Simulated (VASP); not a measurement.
# Run report: VN, workfunction calculation (part 1 of 2)

- system: VN (slab, 8 atoms in the cell)
- method: Kohn-Sham DFT of a periodic cell, PBE, VASP PAW PBE potentials, recommended (VASP 6.6.1)

The run did not end well.

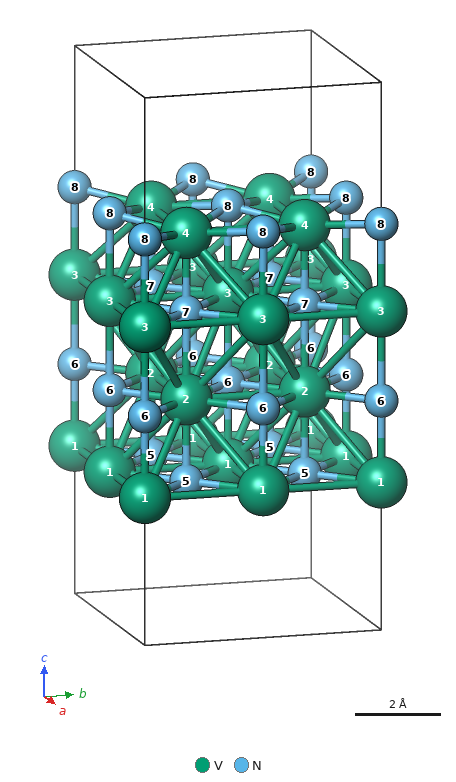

Figure 1. The structure as given in the input (ball-and-stick view of the 2 × 2 repeat of the cell, with the vacuum cut short, seen slightly off an axis; atoms are numbered from 1 in the order of the input). Near neighbours in the crystal (not all of them lie inside the picture): V has 5 N at 1.91 to 2.07 Å and 8 V at 2.78 to 2.91 Å; V has 6 N at 1.98 to 2.16 Å and 12 V at 2.78 to 2.99 Å; N has 5 V at 1.98 to 2.12 Å; N has 6 V at 1.91 to 2.16 Å.

INCAR:
```
PREC = Accurate
ENCUT = 520
EDIFF = 1E-6
ISMEAR = 1
SIGMA = 0.1
LREAL = F
LASPH = T
NELM = 120
ALGO = Fast
ISIF = 2
LWAVE = F
LCHARG = T
LDIPOL = T
IDIPOL = 3
DIPOL = 0.5 0.5 0.500
GGA = PE
LELF = T
LVHAR = T
LVACPOTAV = T
KPAR = 2
```

KPOINTS:
```
regular mesh
0
Gamma
  4 4 1
```

POSCAR:
```
VN                                      
1.0
    2.9124880100      0.0000000000      0.0000000000
    0.0000000000      2.9124880100      0.0000000000
    0.0000000000      0.0000000000     26.0333183600
  V               N             
     4     4
Selective dynamics
Direct
     0.0000000000000000    0.0000000000000000    0.3813382200000035   F   F   F
     0.5000000000000000    0.5000000000000000    0.4573005168936988   T   T   T
     0.0000000000000000    0.0000000000000000    0.5403572630669764   T   T   T
     0.5000000000000000    0.5000000000000000    0.6120212585963000   T   T   T
     0.5000000000000000    0.5000000000000000    0.3813382200000035   F   F   F
     1.0000000000000000    0.0000000000000000    0.4572852385242553   T   T   T
     0.5000000000000000    0.5000000000000000    0.5385698060430125   T   T   T
     1.0000000000000000    0.0000000000000000    0.6217421103974901   T   T   T
```

Launched with:
```bash
cat potpaw_PBE.64/V_sv/POTCAR potpaw_PBE.64/N/POTCAR > POTCAR
mpirun -np 2 vasp_std > vasp.out
```

OSZICAR:
```
N       E                     dE             d eps       ncg     rms          rms(c)
DAV:   1     0.959979749445E+03    0.95998E+03   -0.44039E+04   644   0.157E+03
DAV:   2     0.627992037270E+01   -0.95370E+03   -0.93754E+03   576   0.495E+02
DAV:   3    -0.949397267374E+02   -0.10122E+03   -0.10005E+03   724   0.150E+02
DAV:   4    -0.983622336492E+02   -0.34225E+01   -0.33106E+01   664   0.258E+01
DAV:   5    -0.984468284942E+02   -0.84595E-01   -0.84171E-01   629   0.353E+00    0.567E+01
RMM:   6    -0.884877609897E+02    0.99591E+01   -0.24780E+02   717   0.726E+01    0.279E+01
RMM:   7    -0.149490905446E+03   -0.61003E+02   -0.10529E+02   653   0.536E+01    0.424E+01
RMM:   8    -0.813158291644E+02    0.68175E+02   -0.54501E+01   563   0.337E+01    0.252E+01
RMM:   9    -0.854089650772E+02   -0.40931E+01   -0.18306E+01   613   0.222E+01    0.246E+01
RMM:  10    -0.774686647691E+02    0.79403E+01   -0.10137E+01   611   0.177E+01    0.107E+01
RMM:  11    -0.772222520778E+02    0.24641E+00   -0.67400E+00   653   0.116E+01    0.102E+01
RMM:  12    -0.764162705513E+02    0.80598E+00   -0.19241E+00   585   0.781E+00    0.386E+00
RMM:  13    -0.763823275723E+02    0.33943E-01   -0.85922E-01   669   0.310E+00    0.225E+00
RMM:  14    -0.763703911445E+02    0.11936E-01   -0.19918E-01   709   0.135E+00    0.178E+00
RMM:  15    -0.763578095150E+02    0.12582E-01   -0.10763E-01   653   0.111E+00    0.140E+00
RMM:  16    -0.763863262191E+02   -0.28517E-01   -0.25579E-01   776   0.188E+00    0.171E+00
RMM:  17    -0.763583892755E+02    0.27937E-01   -0.34709E-02   641   0.907E-01    0.936E-01
RMM:  18    -0.763529551101E+02    0.54342E-02   -0.22561E-02   657   0.457E-01    0.627E-01
RMM:  19    -0.763494056970E+02    0.35494E-02   -0.23454E-02   721   0.525E-01    0.227E-01
RMM:  20    -0.763500572144E+02   -0.65152E-03   -0.74713E-03   650   0.283E-01    0.212E-01
RMM:  21    -0.763504166536E+02   -0.35944E-03   -0.43400E-03   680   0.229E-01    0.934E-02
RMM:  22    -0.763506857870E+02   -0.26913E-03   -0.25063E-03   687   0.129E-01    0.113E-01
RMM:  23    -0.763508119980E+02   -0.12621E-03   -0.70644E-04   659   0.832E-02    0.586E-02
RMM:  24    -0.763511590765E+02   -0.34708E-03   -0.98915E-04   712   0.937E-02    0.594E-02
RMM:  25    -0.763514422627E+02   -0.28319E-03   -0.30777E-04   614   0.433E-02    0.641E-02
RMM:  26    -0.763514922200E+02   -0.49957E-04   -0.27313E-04   631   0.378E-02    0.219E-02
RMM:  27    -0.763516129602E+02   -0.12074E-03   -0.12636E-04   599   0.292E-02    0.273E-02
RMM:  28    -0.763516878857E+02   -0.74925E-04   -0.97026E-05   559   0.194E-02    0.126E-02
RMM:  29    -0.763517027023E+02   -0.14817E-04   -0.43148E-05   515   0.121E-02    0.703E-03
RMM:  30    -0.763517271221E+02   -0.24420E-04   -0.31922E-05   423   0.697E-03    0.768E-03
RMM:  31    -0.763517434835E+02   -0.16361E-04   -0.13435E-05   410   0.616E-03    0.611E-03
RMM:  32    -0.763517517899E+02   -0.83065E-05   -0.15280E-05   441   0.654E-03    0.292E-03
RMM:  33    -0.763517556161E+02   -0.38262E-05   -0.54770E-06   397   0.434E-03    0.340E-03
RMM:  34    -0.763517571775E+02   -0.15614E-05   -0.61952E-06   380   0.313E-03    0.131E-03
RMM:  35    -0.763517584557E+02   -0.12782E-05   -0.17483E-06   288   0.185E-03    0.101E-03
RMM:  36    -0.763517603135E+02   -0.18578E-05   -0.27474E-06   306   0.183E-03    0.468E-04
RMM:  37    -0.763517612898E+02   -0.97631E-06   -0.76990E-07   222   0.138E-03
   1 F= -.76351761E+02 E0= -.76351451E+02  d E =-.930892E-03
```

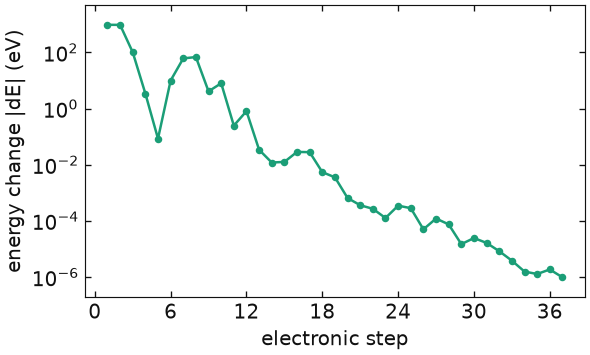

Figure 2. Convergence of the self-consistent field: energy change |dE| against the electronic step. It takes 37 electronic steps. The density is held fixed in the first few steps, and dE rises again when its update begins.

Parts of OUTCAR:
```
PREC = Accurate
   ENCUT = 520
   EDIFF = 1E-6
   ISMEAR = 1
   LREAL = F
   LASPH = T
   NELM = 120
   ISIF = 2
   GGA = PE

 ion  position               nearest neighbor table
   1  0.000  0.000  0.381-   6 1.98   5 2.06   5 2.06   5 2.06   5 2.06   2 2.86   2 2.86   2 2.86
                             2 2.86
   2  0.500  0.500  0.457-   5 1.98   6 2.06   6 2.06   6 2.06   6 2.06   7 2.12   1 2.86   1 2.86
                             1 2.86   1 2.86
   3  0.000  0.000  0.540-   7 2.06   7 2.06   7 2.06   7 2.06   8 2.12   6 2.16   4 2.78   4 2.78
                             4 2.78   4 2.78
   4  0.500  0.500  0.612-   7 1.91   8 2.07   8 2.07   8 2.07   8 2.07   3 2.78   3 2.78   3 2.78
                             3 2.78
   5  0.500  0.500  0.381-   2 1.98   1 2.06   1 2.06   1 2.06   1 2.06
   6  0.000  0.000  0.457-   1 1.98   2 2.06   2 2.06   2 2.06   2 2.06   3 2.16
   7  0.500  0.500  0.539-   4 1.91   3 2.06   3 2.06   3 2.06   3 2.06   2 2.12
   8  0.000  0.000  0.622-   4 2.07   4 2.07   4 2.07   4 2.07   3 2.12

  LATTYP: Found a simple tetragonal cell.
 ALAT       =     2.9124880100
 C/A-ratio  =     8.9385152044

  Lattice vectors:

 A1 = (   2.9124880100,   0.0000000000,   0.0000000000)
 A2 = (   0.0000000000,   2.9124880100,   0.0000000000)
 A3 = (   0.0000000000,   0.0000000000,  26.0333183600)

Analysis of symmetry for initial positions (statically):
=====================================================================
 Subroutine PRICEL returns:
 Original cell was already a primitive cell.

 Routine SETGRP: Setting up the symmetry group for a
 simple tetragonal supercell.

 Subroutine GETGRP returns: Found  8 space group operations
 (whereof  8 operations were pure point group operations)
 out of a pool of 16 trial point group operations.

The static configuration has the point symmetry C_4v.

Analysis of symmetry for dynamics (positions and initial velocities):
=====================================================================
 Subroutine PRICEL returns:
 Original cell was already a primitive cell.

 Routine SETGRP: Setting up the symmetry group for a
 simple tetragonal supercell.

 Subroutine GETGRP returns: Found  8 space group operations
 (whereof  8 operations were pure point group operations)
 out of a pool of 16 trial point group operations.

The dynamic configuration has the point symmetry C_4v.

Analysis of constrained symmetry for selective dynamics:
=====================================================================
 Subroutine PRICEL returns:
 Original cell was already a primitive cell.

 Routine SETGRP: Setting up the symmetry group for a
 simple tetragonal supercell.

 Subroutine GETGRP returns: Found  8 space group operations
 (whereof  8 operations were pure point group operations)
 out of a pool of 16 trial point group operations.

The constrained configuration has the point symmetry C_4v.

 Subroutine INISYM returns: Found  8 space group operations
 (whereof  8 operations are pure point group operations),
 and found     1 'primitive' translations

----------------------------------------------------------------------------------------

                                     Primitive cell

  volume of cell :     220.8299

  direct lattice vectors                    reciprocal lattice vectors
     2.912488010  0.000000000  0.000000000     0.343349053  0.000000000  0.000000000
     0.000000000  2.912488010  0.000000000     0.000000000  0.343349053  0.000000000
     0.000000000  0.000000000 26.033318360     0.000000000  0.000000000  0.038412314

  length of vectors
     2.912488010  2.912488010 26.033318360     0.343349053  0.343349053  0.038412314

  position of ions in fractional coordinates (direct lattice)
     0.000000000  0.000000000  0.381338220
     0.500000000  0.500000000  0.457300517
     0.000000000  0.000000000  0.540357263
     0.500000000  0.500000000  0.612021259
     0.500000000  0.500000000  0.381338220
     0.000000000  0.000000000  0.457285239
     0.500000000  0.500000000  0.538569806
     0.000000000  0.000000000  0.621742110

  ion indices of the primitive-cell ions
   primitive index   ion index
                 1           1
                 2           2
                 3           3
                 4           4
                 5           5
                 6           6
                 7           7
                 8           8

----------------------------------------------------------------------------------------

 KPOINTS: regular mesh

Automatic generation of k-mesh.
 Grid dimensions read from file:
 generate k-points for:    4    4    1

 Generating k-lattice:

  Cartesian coordinates                     Fractional coordinates (reciprocal lattice)
     0.085837263  0.000000000  0.000000000     0.250000000  0.000000000  0.000000000
     0.000000000  0.085837263  0.000000000     0.000000000  0.250000000  0.000000000
     0.000000000  0.000000000  0.038412314     0.000000000  0.000000000  1.000000000

  Length of vectors
     0.085837263  0.085837263  0.038412314

  Shift w.r.t. Gamma in fractional coordinates (k-lattice)
     0.000000000  0.000000000  0.000000000

 Subroutine IBZKPT returns following result:
 ===========================================

 Found      6 irreducible k-points:

 Following reciprocal coordinates:
            Coordinates               Weight
  0.000000  0.000000  0.000000      1.000000
  0.250000  0.000000  0.000000      4.000000
  0.500000  0.000000  0.000000      2.000000
  0.250000  0.250000  0.000000      4.000000
  0.500000  0.250000  0.000000      4.000000
  0.500000  0.500000  0.000000      1.000000
   k-points           NKPTS =      6   k-points in BZ     NKDIM =      6   number of bands    NBANDS=     43
   number of dos      NEDOS =    301   number of ions     NIONS =      8
   total plane-waves  NPLWV = 112896
   dimension x,y,z NGX =    24 NGY =   24 NGZ =  196
   dimension x,y,z NGXF=    48 NGYF=   48 NGZF=  392
   ions per type =               4   4
   NGX,Y,Z   is equivalent  to a cutoff of  13.70, 13.70, 12.52 a.u.
   NGXF,Y,Z  is equivalent  to a cutoff of  27.40, 27.40, 25.03 a.u.
 SYSTEM =  unknown system
   PREC   = accura    normal or accurate (medium, high low for compatibility)
   ISTART =      0    job   : 0-new  1-cont  2-samecut
   ICHARG =      2    charge: 1-file 2-atom 10-const
   ISPIN  =      1    spin polarized calculation?
   LNONCOLLINEAR =      F non collinear calculations
   LSORBIT =      F    spin-orbit coupling
   LASPH  =      T    aspherical Exc in radial PAW
   ENCUT  =  520.0 eV  38.22 Ry    6.18 a.u.   5.42  5.42 48.40*2*pi/ulx,y,z
   NELM   =    120;   NELMIN=  2; NELMDL= -5     # of ELM steps
   EDIFF  = 0.1E-05   stopping-criterion for ELM
   LREAL  =      F    real-space projection
   EDIFFG = 0.1E-04   stopping-criterion for IOM
   NSW    =      0    number of steps for IOM
   IBRION =     -1    ionic relax: 0-MD 1-quasi-New 2-CG
   NFREE  =      0    steps in history (QN), initial steepest desc. (CG)
   ISIF   =      2    stress and relaxation
   ISYM   =      2    0-nonsym 1-usesym 2-fastsym
   POTIM  = 0.5000    time-step for ionic-motion
   TEBEG  =    0.0;   TEEND  =   0.0 temperature during run
   PSTRESS=    0.0 pullay stress
   NELECT =      72.0000    total number of electrons
   NUPDOWN=      -1.0000    fix difference up-down
   EMIN   =  10.00;   EMAX   =-10.00  energy-range for DOS
   EFERMI =   0.00;   METHOD = LEGACY
   ISMEAR =     1;   SIGMA  =   0.10  broadening in eV -4-tet -1-fermi 0-gaus
   EFERMI_NEDOS =   21; number of points for ismear=-14 and -15
   IALGO  =     68    algorithm
   IMIX   =      4    mixing-type and parameters
     AMIX     =   0.40;   BMIX     =  1.00
     AMIX_MAG =   1.60;   BMIX_MAG =  1.00
  volume/ion in A,a.u.               =      27.60       186.28
  Fermi-wavevector in a.u.,A,eV,Ry     =   1.126764  2.129276 17.273925  1.269598
  Thomas-Fermi vector in A             =   2.263447
   LORBIT       =      0    0 simple, 1 ext, 2 COOP (PROOUT), +10 PAW based schemes
   GGA     = PE    functional components
   LHFCALC =     F    Hartree Fock is set to
   AEXX    =    0.0000 exact exchange contribution
   IVDW    =     0    specifies the selected vdW correction
   LEPSILON=     F    determine dielectric tensor
   LRPA    =     F    only Hartree local field effects (RPA)
 non-spin polarized calculation
```

The VASP run behind this lasted 76 s of wall time on 2 MPI ranks of Intel Xeon 6975P-C (Granite Rapids). The host was shared, so the time is rough.
